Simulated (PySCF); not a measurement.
## Atomic calculation for Ga³⁺

- system: Ga³⁺, configuration 1s2 2s2 2p6 3s2 3p6 3d10, multiplicity 1.
- method: unrestricted BP86, STO-3G, non-relativistic, point nucleus (PySCF)

## Input file
```python
from pyscf import gto, scf, dft, mp, cc
import basis_set_exchange as bse
mol = gto.M(atom="Ga 0 0 0", charge=3, spin=0, symmetry="D2h",
            basis=gto.basis.parse(bse.get_basis("STO-3G", elements=["Ga"], fmt="nwchem", header=False)))
mf = dft.UKS(mol, xc="B88,P86")
mf.irrep_nelec = {'Ag': (5, 5), 'B1g': (1, 1), 'B2g': (1, 1), 'B3g': (1, 1), 'B1u': (2, 2), 'B2u': (2, 2), 'B3u': (2, 2)}
mf.kernel()
```

The script is an equivalent of what the driver set up; the driver started from orbitals of its own, so the log can be shorter than this script's would be, and it computed the properties (radii, ⟨L²⟩, response) afterwards. It held the occupations shell by shell, which the script's counts by irreducible representation don't always enforce.

Launched within a batch (the task file carries these settings):
```bash
OMP_NUM_THREADS=1 python <driver script> TASK.json OUT
```

## Output (extracts)
```
damping factor = 0
level_shift factor = 0
DIIS = <class 'pyscf.scf.diis.CDIIS'>
diis_start_cycle = 1
diis_space = 10
diis_damp = 0
SCF conv_tol = 1e-09
SCF conv_tol_grad = None
number electrons alpha = 14  beta = 14
XC functionals = B88,P86
    A. D. Becke.,  Phys. Rev. A 38, 3098 (1988)
    J. P. Perdew.,  Phys. Rev. B 33, 8822 (1986)
cycle= 1 E= -1900.26812183666  delta_E= -0.00537  |g|= 0.00967  |ddm|= 0.0714
cycle= 2 E= -1900.26814747849  delta_E= -2.56e-05  |g|= 0.000685  |ddm|= 0.00495
cycle= 3 E= -1900.26814760783  delta_E= -1.29e-07  |g|= 7.19e-08  |ddm|= 0.000327
cycle= 4 E= -1900.26814760783  delta_E= 4.55e-13  |g|= 1.43e-10  |ddm|= 3.36e-08
converged SCF energy = -1900.26814760783  <S^2> = -5.3290705e-15  2S+1 = 1
```

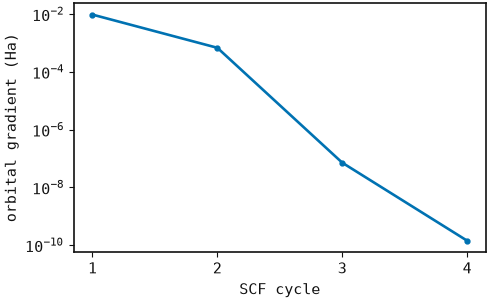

Convergence: orbital gradient against the SCF cycle. The residual falls at every step. It goes from 0.0097 to 1.4×10⁻¹⁰ in 4 steps.

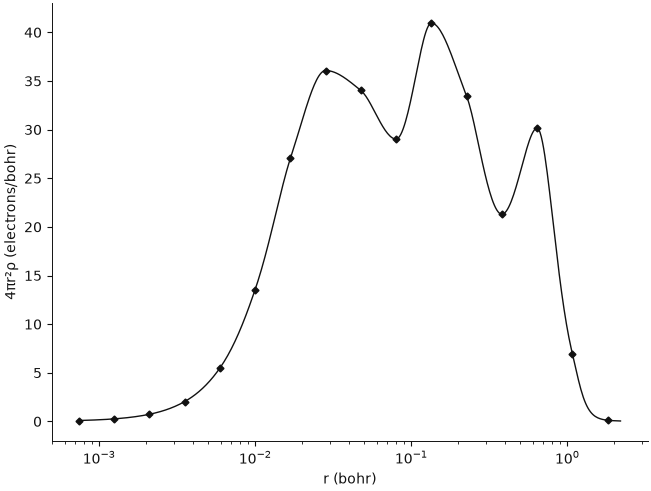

Spherically averaged radial density 4πr²ρ of the mean field; markers are the stored points, which are sparse, and the line is a monotone interpolation between them. The largest stored value is 41.0 electrons/bohr at r = 0.13 bohr. Root-mean-square radii of the shells: 1s 0.0577, 2p 0.214, 2s 0.235, 3d 0.712, 3s 0.741, 3p 0.768 bohr.

## Outcome

```tsv
quantity	value
outcome	converged
total energy	−1900.2681 hartree
kinetic energy	1897.1791 hartree
SCF iterations	4
hardware	1 thread of Intel Xeon, 108 GiB of memory available, shared host
```

## What is odd here

The input is odd on purpose: minimal basis. The program ran to the end. Its numbers are those of this setting; this run alone doesn't show how far the oddity moves them. The driver held the occupations shell by shell, and empty s and p levels lie below the filled 3d. The script shown fixes the counts by irreducible representation only, so by itself it can fall to another configuration.

Time and hardware: the PySCF run behind this took 0.08 s on one thread of Intel Xeon 6975P-C. The machine was shared, so the time is rough. Work shared with other runs, such as the integrals, isn't counted.
